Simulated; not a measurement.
System: YbAg.

```xyz
2
Lattice="3.4875 0.0000 0.0000 0.0000 3.4875 0.0000 0.0000 0.0000 3.4875" Properties=species:S:1:pos:R:3 pbc="T T T"
Yb    0.0000    0.0000    0.0000
Ag    1.7438    1.7438    1.7438
```

Space group Pm-3m; a generated structure, not necessarily the stable one; built by placing these elements on a known structure type; changed on purpose from its base cell (equal engineering shear yz, xz and xy +0.0000, equal normal strain along x, y and z -0.0250); computed pressure about 5 GPa in this cell; computed without spin polarisation; no Hubbard U on the f states and no spin–orbit coupling.

Method: DFT PBEsol, scalar-relativistic, plane waves, PAW.

Predict the valence pseudo-density and electron localisation function between the atoms.

Yb–Ag (3.02 Å): ρ at the midpoint is about 0.18 e/Å³; the ELF is about 0.15 at the midpoint: no shared electron pair shows on this line.

Does the calculation make it a metal, or give it a gap?

It is metallic or semimetallic at this level of theory: no gap opens.

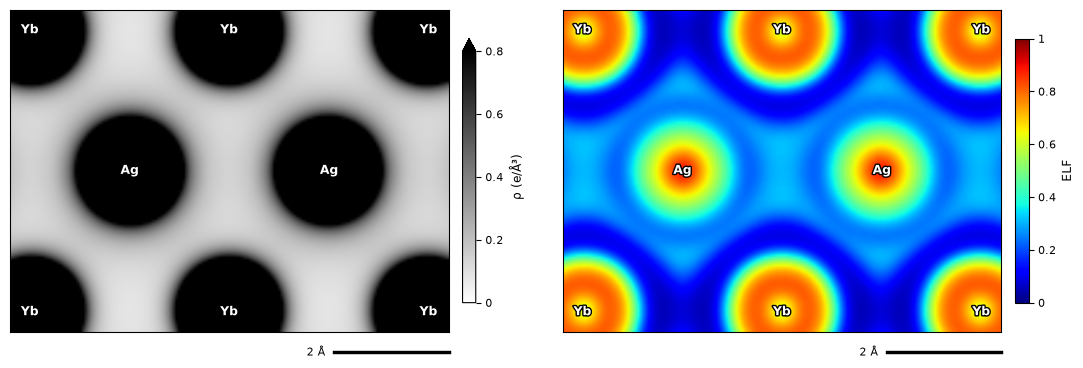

Computed valence pseudo-density and electron localisation function on the (101̄) plane of the conventional cell, in this order. 

The density is the valence pseudo-density of a PAW calculation; it isn't the true density close to the nuclei.

Timing: the PBEsol single point behind this (2 atoms in its input) needed 3.5 s of wall time on 2 threads of Arm Neoverse V1, with a peak memory of 0.38 GiB. Command: `dft run input.yaml --threads 2 --pin off --max-ram 5120MiB --backend cpu --events-out ev --progress --plain --runs-dir out`. The host was shared, and the program was a development build.
